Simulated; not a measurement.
Geometry relaxation, with input and output: AlCu₃ (part 1 of 2)

AlCu₃ (P1, 8 atoms in the cell), computed with DFT PBE, scalar-relativistic, plane waves, PAW.

The structure was made by a generator, so it may or may not be a known phase. The run did not end well. Figures and captions count atoms from 1; the log counts them from 0 in places.

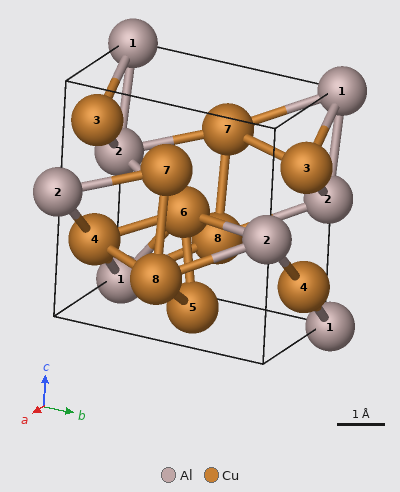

Figure 1. The starting structure (ball-and-stick view of the cell of the calculation, set on other vectors, seen slightly off an axis; atoms are numbered from 1 in the order of the input).

### Outcome

- outcome: stopped at the time limit
- space group (tolerance 0.01 Å): P1 (1)
- final cell: a = 4.829 Å, b = 4.586 Å, c = 5.231 Å, α = 94.51°, β = 101.55°, γ = 115.48°
- hardware: 1 thread of Arm Neoverse V1, 24 GiB of memory available, shared host
- wall time: 9.7 min
- peak memory: 0.61 GiB

The run was cut off by its time limit, so the output is incomplete.

### Input file
```yaml
crystal:
  lattice:
    - [4.0743557594, -2.2849916675, -0.8332374]
    - [0.0319925428, 4.6316973431, -0.8505374254]
    - [0.0158685009, -0.0034409148, 5.0843314783]
  atoms:
    - { symbol: Al, position: [-0.0445079271, -0.0596389525, -0.0064659644] }
    - { symbol: Al, position: [0.0167332866, 0.0185076159, 0.477928665] }
    - { symbol: Cu, position: [-0.0068126202, 0.5392841328, 0.2582083168] }
    - { symbol: Cu, position: [-0.0424425962, 0.4674396515, 0.7445771283] }
    - { symbol: Cu, position: [0.4899790831, 0.5104925266, 0.9467048131] }
    - { symbol: Cu, position: [0.5513416521, 0.5002954896, 0.5517172372] }
    - { symbol: Cu, position: [0.496618094, 0.977028666, 0.2723320622] }
    - { symbol: Cu, position: [0.5390910276, 0.0465908701, 0.7549977418] }
basis:
  ecutwfc: 420
kpoints:
  mp_grid: { grid: [6, 6, 4] }
hamiltonian:
  xc: pbe
scf:
  occupations: { method: gaussian, width: 0.2 }
  lower_state_search: "off"
output:
  forces: true
  stress: true
  eigenvalues: true
relax:
  adjacent_minimum: "off"
  f_tol: 0.025
  max_steps: 60
  cell: { stress_tol: 0.25 }
```

Command:
```bash
dft run input.yaml --threads 1 --pin off --max-ram 3072MiB --backend cpu --events-out ev --progress --plain --runs-dir out
```

### What the program printed
```
Engine: dft, aarch64-unknown-linux-gnu
Pseudopotentials: kind: paw
Pseudopotential: Al, paw, valence charge 3, recommended cutoff 420 eV (normal), Al.paw
Pseudopotential: Cu, paw, valence charge 19, recommended cutoff 420 eV (normal), Cu.paw
Functional definition: PBE
  parameter kappa = 0.804
  parameter beta = 0.06672455060314922
  exchange = pbe_x(kappa = kappa, mu = beta*pi^2/3)
  correlation = pbe_c(beta = beta)
Crystal: 8 atoms, lattice volume = 96.399 Å³
Basis set: ecut = 420 eV, 1893 PW (Γ), exchange–correlation on 64×64×72 points (8 copies of the dense FFT grid, shifted against one another)
Bands: 72, of which v1, the nominal top of the filled ones, is band 60 counted from 1 (59 counted from 0)
Symmetry: 1 space group operations
Space group: P1 (ITA 1), of the structure as read, at distance tolerance 4.6e-5 Å
k-points: 76 of 144 (time reversal used)
Non-local potential: Al, projectors of the file, l = 0: 2, l = 1: 2, l = 2: 1
Non-local potential: Cu, projectors of the file, l = 0: 3, l = 1: 2, l = 2: 3, l = 3: 1
PAW form: soft (Blöchl's): semilocal exchange-correlation on the pseudo side does not see the compensation charge
PAW one-centre angular grid: Al, 110 points (default); XC on 64 Gauss nodes
PAW one-centre angular grid: Cu, 590 points (default); XC on 64 Gauss nodes
Initial density: superposition of atomic densities (neutral atoms: chi_scale 0, normalization atom), corrected by the library's trained network
Initial wavefunctions: pseudopotential atomic-orbital guess
Functional: x = pbe(κ = 0.804, μ = 0.2195149727645171), c = pbe(β = 0.06672455060314922)
SCF iter   1: F=—  HF=-40824.072186 eV  |F-HF|=—  |Δ(HF+E_count)|=         —  Δρ=3.82e-3  dr2=9.34e-3  ethr=1.77e-3  ⟨swp⟩=5.5  Hψ=19837  notcnv=0  defer=5
preconditioner: auto → Kerker (q_TF=auto, 2.830 Å⁻¹)  [metal: Δε(μ)=0.025 eV  Ē_g=8.856 eV  σ=0.200 eV  W_gap=0.07  n_scr=38 (ndim 8)  ℏωp=32.1 eV  f_vac=0.000  D(μ)=2.18/eV (n_scr^D=12)]
SCF iter   2: F=—  HF=-40824.071323 eV  |F-HF|=—  |Δ(HF+E_count)|=   8.63e-4  Δρ=1.35e-3  dr2=1.40e-3  ethr=7.78e-6  ⟨swp⟩=2.2  Hψ=8759  notcnv=0  defer=5
SCF iter   3: F=—  HF=-40824.071171 eV  |F-HF|=—  |Δ(HF+E_count)|=   1.52e-4  Δρ=8.98e-4  dr2=8.15e-4  ethr=1.17e-6  ⟨swp⟩=2.3  Hψ=7987  notcnv=0  defer=5
SCF iter   4: F=—  HF=-40824.071061 eV  |F-HF|=—  |Δ(HF+E_count)|=   1.09e-4  Δρ=1.75e-4  dr2=6.94e-5  ethr=6.79e-7  ⟨swp⟩=2.4  Hψ=7815  notcnv=0  defer=5
SCF iter   5: F=—  HF=-40824.071095 eV  |F-HF|=—  |Δ(HF+E_count)|=   3.35e-5  Δρ=1.21e-4  dr2=9.97e-6  ethr=5.78e-8  ⟨swp⟩=2.0  Hψ=7735  notcnv=0  defer=5
SCF iter   6: F=—  HF=-40824.071093 eV  |F-HF|=—  |Δ(HF+E_count)|=   1.45e-6  Δρ=8.02e-5  dr2=4.40e-6  ethr=8.31e-9  ⟨swp⟩=2.0  Hψ=7792  notcnv=0  defer=5
SCF iter   7: F=—  HF=-40824.071093 eV  |F-HF|=—  |Δ(HF+E_count)|=   8.20e-7  Δρ=1.28e-5  dr2=2.39e-7  ethr=3.66e-9  ⟨swp⟩=2.0  Hψ=7771  notcnv=0  defer=5
SCF iter   8: F=-40824.071093 eV  HF=-40824.071093 eV  |F-HF|=4.17e-8  |Δ(HF+E_count)|=   1.73e-8  Δρ=6.64e-6  dr2=4.55e-8  ethr=8.33e-11  ⟨swp⟩=8.1  Hψ=24355  notcnv=0
SCF 1 converged in 8 iterations: F = -40824.071093 eV  dr2 = 4.55e-8
  greatest PAW one-centre occupation: 1.000 electrons in one spin orbital (limit 2), on the Cu atom at site 7 (counted from 0), in its partial waves of l = 0
relax step   1: F+E_penalty+E_count = -40824.07109256 eV  Δ(F+E_penalty+E_count) = +0.000e0 eV  max|allowed force component| = 5.200e0 eV/Å  Δτ_max = 0.0000 Å  P = +21.867 GPa  Ω = 96.399 Å³  (8 SCF iters, dr2 threshold 1.00e-7 eV, accepted)
Crystal: 8 atoms, lattice volume = 98.472 Å³
Basis set: ecut = 420 eV, 1917 PW (Γ), exchange–correlation on 64×64×72 points (8 copies of the dense FFT grid, shifted against one another)
Initial density: handed on by an earlier stage of this run
Initial wavefunctions: those handed on with the density
iter 1 solved again at ethr=1.21e-4 eV; its pass at ethr=3.10e-3 eV (dr2=1.46e-1 eV) is discarded
SCF iter   1: F=—  HF=-40825.874125 eV  |F-HF|=—  |Δ(HF+E_count)|=         —  Δρ=1.55e-2  dr2=1.46e-1  ethr=1.21e-4  ⟨swp⟩=1.3  Hψ=23229  notcnv=0
preconditioner: auto → Kerker (q_TF=auto, 2.820 Å⁻¹)  [metal: Δε(μ)=0.039 eV  Ē_g=8.660 eV  σ=0.200 eV  W_gap=0.11  n_scr=38 (ndim 8)  ℏωp=31.8 eV  f_vac=0.000  D(μ)=2.15/eV (n_scr^D=12)]
SCF iter   2: F=—  HF=-40825.837314 eV  |F-HF|=—  |Δ(HF+E_count)|=   3.68e-2  Δρ=8.46e-3  dr2=5.10e-2  ethr=1.21e-4  ⟨swp⟩=1.0  Hψ=5472  notcnv=0
SCF iter   3: F=—  HF=-40825.821674 eV  |F-HF|=—  |Δ(HF+E_count)|=   1.56e-2  Δρ=3.67e-3  dr2=1.10e-2  ethr=4.25e-5  ⟨swp⟩=2.0  Hψ=8047  notcnv=0
SCF iter   4: F=—  HF=-40825.819000 eV  |F-HF|=—  |Δ(HF+E_count)|=   2.67e-3  Δρ=9.81e-4  dr2=1.36e-3  ethr=9.15e-6  ⟨swp⟩=2.0  Hψ=9083  notcnv=0
SCF iter   5: F=—  HF=-40825.818594 eV  |F-HF|=—  |Δ(HF+E_count)|=   4.06e-4  Δρ=2.15e-4  dr2=6.30e-5  ethr=1.14e-6  ⟨swp⟩=2.1  Hψ=8159  notcnv=0
SCF iter   6: F=—  HF=-40825.818597 eV  |F-HF|=—  |Δ(HF+E_count)|=   3.43e-6  Δρ=1.03e-4  dr2=1.09e-5  ethr=5.25e-8  ⟨swp⟩=2.0  Hψ=7989  notcnv=0
SCF iter   7: F=—  HF=-40825.818597 eV  |F-HF|=—  |Δ(HF+E_count)|=   1.23e-7  Δρ=1.21e-4  dr2=9.58e-6  ethr=9.08e-9  ⟨swp⟩=2.0  Hψ=9893  notcnv=0
SCF iter   8: F=-40825.818594 eV  HF=-40825.818595 eV  |F-HF|=2.44e-7  |Δ(HF+E_count)|=   2.41e-6  Δρ=1.71e-5  dr2=3.40e-7  ethr=6.67e-10  ⟨swp⟩=3.6  Hψ=23787  notcnv=0
SCF 2 converged in 8 iterations: F = -40825.818594 eV  dr2 = 3.40e-7
  greatest PAW one-centre occupation: 1.000 electrons in one spin orbital (limit 2), on the Cu atom at site 2 (counted from 0), in its partial waves of l = 0
relax step   2: F+E_penalty+E_count = -40825.81859446 eV  Δ(F+E_penalty+E_count) = -1.748e0 eV  max|allowed force component| = 2.316e0 eV/Å  Δτ_max = 0.1007 Å  P = +9.951 GPa  Ω = 98.472 Å³  energy of the carried Pulay correction = -1.441e-3 eV  (8 SCF iters, dr2 threshold 8.00e-7 eV, accepted)
Crystal: 8 atoms, lattice volume = 98.972 Å³
Basis set: ecut = 420 eV, 1931 PW (Γ), exchange–correlation on 64×64×72 points (8 copies of the dense FFT grid, shifted against one another)
iter 1 solved again at ethr=2.58e-4 eV; its pass at ethr=3.10e-3 eV (dr2=3.10e-1 eV) is discarded
SCF iter   1: F=—  HF=-40826.893663 eV  |F-HF|=—  |Δ(HF+E_count)|=         —  Δρ=2.47e-2  dr2=3.11e-1  ethr=2.58e-4  ⟨swp⟩=1.3  Hψ=28654  notcnv=0
preconditioner: auto → Kerker (q_TF=auto, 2.817 Å⁻¹)  [metal: Δε(μ)=0.037 eV  Ē_g=8.513 eV  σ=0.200 eV  W_gap=0.10  n_scr=34 (ndim 8)  ℏωp=31.7 eV  f_vac=0.000  D(μ)=1.65/eV (n_scr^D=8)]
SCF iter   2: F=—  HF=-40826.800084 eV  |F-HF|=—  |Δ(HF+E_count)|=   9.36e-2  Δρ=1.32e-2  dr2=1.06e-1  ethr=2.58e-4  ⟨swp⟩=1.0  Hψ=5473  notcnv=0
SCF iter   3: F=—  HF=-40826.762274 eV  |F-HF|=—  |Δ(HF+E_count)|=   3.78e-2  Δρ=6.02e-3  dr2=2.33e-2  ethr=8.86e-5  ⟨swp⟩=2.0  Hψ=9926  notcnv=0
SCF iter   4: F=—  HF=-40826.754899 eV  |F-HF|=—  |Δ(HF+E_count)|=   7.38e-3  Δρ=1.35e-3  dr2=2.52e-3  ethr=1.94e-5  ⟨swp⟩=2.0  Hψ=8345  notcnv=0
SCF iter   5: F=—  HF=-40826.754259 eV  |F-HF|=—  |Δ(HF+E_count)|=   6.40e-4  Δρ=3.18e-4  dr2=1.38e-4  ethr=2.10e-6  ⟨swp⟩=2.0  Hψ=8161  notcnv=0
SCF iter   6: F=—  HF=-40826.754203 eV  |F-HF|=—  |Δ(HF+E_count)|=   5.58e-5  Δρ=1.27e-4  dr2=2.57e-5  ethr=1.15e-7  ⟨swp⟩=2.0  Hψ=9914  notcnv=0
SCF iter   7: F=—  HF=-40826.754199 eV  |F-HF|=—  |Δ(HF+E_count)|=   4.16e-6  Δρ=1.13e-4  dr2=9.52e-6  ethr=2.14e-8  ⟨swp⟩=2.0  Hψ=9501  notcnv=0
SCF iter   8: F=—  HF=-40826.754198 eV  |F-HF|=—  |Δ(HF+E_count)|=   1.24e-6  Δρ=3.47e-5  dr2=7.95e-7  ethr=6.67e-10  ⟨swp⟩=4.3  Hψ=27192  notcnv=0
SCF iter   9: F=-40826.754198 eV  HF=-40826.754198 eV  |F-HF|=1.25e-7  |Δ(HF+E_count)|=   7.08e-8  Δρ=1.12e-5  dr2=1.51e-7  ethr=6.62e-10  ⟨swp⟩=5.1  Hψ=22857  notcnv=0
SCF 3 converged in 9 iterations: F = -40826.754198 eV  dr2 = 1.51e-7
  greatest PAW one-centre occupation: 1.000 electrons in one spin orbital (limit 2), on the Cu atom at site 4 (counted from 0), in its partial waves of l = 0
relax step   3: F+E_penalty+E_count = -40826.75419762 eV  Δ(F+E_penalty+E_count) = -9.356e-1 eV  max|allowed force component| = 8.080e-1 eV/Å  Δτ_max = 0.1723 Å  P = +4.113 GPa  Ω = 98.972 Å³  energy of the carried Pulay correction = -1.784e-3 eV  (9 SCF iters, dr2 threshold 8.00e-7 eV, accepted)
Crystal: 8 atoms, lattice volume = 102.070 Å³
Basis set: ecut = 420 eV, 1993 PW (Γ), exchange–correlation on 64×64×72 points (8 copies of the dense FFT grid, shifted against one another)
iter 1 solved again at ethr=1.88e-4 eV; its pass at ethr=3.10e-3 eV (dr2=2.25e-1 eV) is discarded
SCF iter   1: F=—  HF=-40827.040817 eV  |F-HF|=—  |Δ(HF+E_count)|=         —  Δρ=1.92e-2  dr2=2.26e-1  ethr=1.88e-4  ⟨swp⟩=1.2  Hψ=28923  notcnv=0
preconditioner: auto → Kerker (q_TF=auto, 2.803 Å⁻¹)  [metal: Δε(μ)=0.009 eV  Ē_g=8.385 eV  σ=0.200 eV  W_gap=0.02  n_scr=34 (ndim 8)  ℏωp=31.2 eV  f_vac=0.000  D(μ)=2.06/eV (n_scr^D=12)]
SCF iter   2: F=—  HF=-40826.974999 eV  |F-HF|=—  |Δ(HF+E_count)|=   6.58e-2  Δρ=1.06e-2  dr2=7.74e-2  ethr=1.88e-4  ⟨swp⟩=1.0  Hψ=5472  notcnv=0
SCF iter   3: F=—  HF=-40826.944479 eV  |F-HF|=—  |Δ(HF+E_count)|=   3.05e-2  Δρ=3.78e-3  dr2=1.11e-2  ethr=6.45e-5  ⟨swp⟩=2.0  Hψ=8538  notcnv=0
SCF iter   4: F=—  HF=-40826.941661 eV  |F-HF|=—  |Δ(HF+E_count)|=   2.82e-3  Δρ=1.14e-3  dr2=1.39e-3  ethr=9.22e-6  ⟨swp⟩=2.0  Hψ=10020  notcnv=0
SCF iter   5: F=—  HF=-40826.941437 eV  |F-HF|=—  |Δ(HF+E_count)|=   2.24e-4  Δρ=2.46e-4  dr2=1.03e-4  ethr=1.16e-6  ⟨swp⟩=2.5  Hψ=8471  notcnv=0
SCF iter   6: F=—  HF=-40826.941471 eV  |F-HF|=—  |Δ(HF+E_count)|=   3.33e-5  Δρ=1.12e-4  dr2=1.87e-5  ethr=8.55e-8  ⟨swp⟩=2.0  Hψ=9439  notcnv=0
SCF iter   7: F=—  HF=-40826.941471 eV  |F-HF|=—  |Δ(HF+E_count)|=   2.63e-7  Δρ=1.30e-4  dr2=1.30e-5  ethr=1.56e-8  ⟨swp⟩=2.0  Hψ=8728  notcnv=0
SCF iter   8: F=—  HF=-40826.941468 eV  |F-HF|=—  |Δ(HF+E_count)|=   3.13e-6  Δρ=3.84e-5  dr2=1.34e-6  ethr=1.08e-8  ⟨swp⟩=2.0  Hψ=7965  notcnv=0
SCF iter   9: F=-40826.941467 eV  HF=-40826.941468 eV  |F-HF|=6.34e-8  |Δ(HF+E_count)|=   1.38e-7  Δρ=7.29e-6  dr2=7.89e-8  ethr=6.67e-10  ⟨swp⟩=6.1  Hψ=23588  notcnv=0
SCF 4 converged in 9 iterations: F = -40826.941467 eV  dr2 = 7.89e-8
relax step   4: F+E_penalty+E_count = -40826.94146749 eV  Δ(F+E_penalty+E_count) = -1.873e-1 eV  max|allowed force component| = 3.473e-2 eV/Å  Δτ_max = 0.1432 Å  P = -1.225 GPa  Ω = 102.070 Å³  energy of the carried Pulay correction = -3.870e-3 eV  (9 SCF iters, dr2 threshold 8.00e-7 eV, accepted)
Crystal: 8 atoms, lattice volume = 99.830 Å³
Basis set: ecut = 420 eV, 1953 PW (Γ), exchange–correlation on 64×64×72 points (8 copies of the dense FFT grid, shifted against one another)
iter 1 solved again at ethr=3.04e-4 eV; its pass at ethr=3.10e-3 eV (dr2=3.65e-1 eV) is discarded
SCF iter   1: F=—  HF=-40827.122139 eV  |F-HF|=—  |Δ(HF+E_count)|=         —  Δρ=2.42e-2  dr2=3.63e-1  ethr=3.04e-4  ⟨swp⟩=1.2  Hψ=28890  notcnv=0
preconditioner: auto → Kerker (q_TF=auto, 2.813 Å⁻¹)  [metal: Δε(μ)=0.025 eV  Ē_g=8.396 eV  σ=0.200 eV  W_gap=0.07  n_scr=36 (ndim 8)  ℏωp=31.5 eV  f_vac=0.000  D(μ)=2.17/eV (n_scr^D=12)]
SCF iter   2: F=—  HF=-40827.031055 eV  |F-HF|=—  |Δ(HF+E_count)|=   9.11e-2  Δρ=1.08e-2  dr2=8.23e-2  ethr=3.03e-4  ⟨swp⟩=2.3  Hψ=7959  notcnv=0
SCF iter   3: F=—  HF=-40826.997824 eV  |F-HF|=—  |Δ(HF+E_count)|=   3.32e-2  Δρ=5.17e-3  dr2=1.99e-2  ethr=6.86e-5  ⟨swp⟩=2.1  Hψ=8344  notcnv=0
SCF iter   4: F=—  HF=-40826.992855 eV  |F-HF|=—  |Δ(HF+E_count)|=   4.97e-3  Δρ=1.11e-3  dr2=6.36e-4  ethr=1.66e-5  ⟨swp⟩=2.3  Hψ=8644  notcnv=0
SCF iter   5: F=—  HF=-40826.992840 eV  |F-HF|=—  |Δ(HF+E_count)|=   1.56e-5  Δρ=1.53e-4  dr2=2.26e-5  ethr=5.30e-7  ⟨swp⟩=2.3  Hψ=9854  notcnv=0
SCF iter   6: F=—  HF=-40826.992848 eV  |F-HF|=—  |Δ(HF+E_count)|=   8.39e-6  Δρ=7.57e-5  dr2=5.97e-6  ethr=1.88e-8  ⟨swp⟩=2.0  Hψ=7970  notcnv=0
SCF iter   7: F=—  HF=-40826.992847 eV  |F-HF|=—  |Δ(HF+E_count)|=   6.70e-7  Δρ=7.43e-5  dr2=3.92e-6  ethr=4.98e-9  ⟨swp⟩=2.0  Hψ=9241  notcnv=0
SCF iter   8: F=-40826.992846 eV  HF=-40826.992846 eV  |F-HF|=4.79e-7  |Δ(HF+E_count)|=   9.74e-7  Δρ=1.76e-5  dr2=3.71e-7  ethr=6.67e-10  ⟨swp⟩=5.6  Hψ=26171  notcnv=0
SCF 5 converged in 8 iterations: F = -40826.992846 eV  dr2 = 3.71e-7
  greatest PAW one-centre occupation: 1.000 electrons in one spin orbital (limit 2), on the Cu atom at site 5 (counted from 0), in its partial waves of l = 0
relax step   5: F+E_penalty+E_count = -40826.99284599 eV  Δ(F+E_penalty+E_count) = -5.138e-2 eV  max|allowed force component| = 1.069e-1 eV/Å  Δτ_max = 0.0955 Å  P = +1.896 GPa  Ω = 99.830 Å³  energy of the carried Pulay correction = -2.368e-3 eV  (8 SCF iters, dr2 threshold 8.00e-7 eV, accepted)
Crystal: 8 atoms, lattice volume = 98.402 Å³
Basis set: ecut = 420 eV, 1929 PW (Γ), exchange–correlation on 64×64×72 points (8 copies of the dense FFT grid, shifted against one another)
iter 1 solved again at ethr=6.08e-4 eV; its pass at ethr=3.10e-3 eV (dr2=7.30e-1 eV) is discarded
```
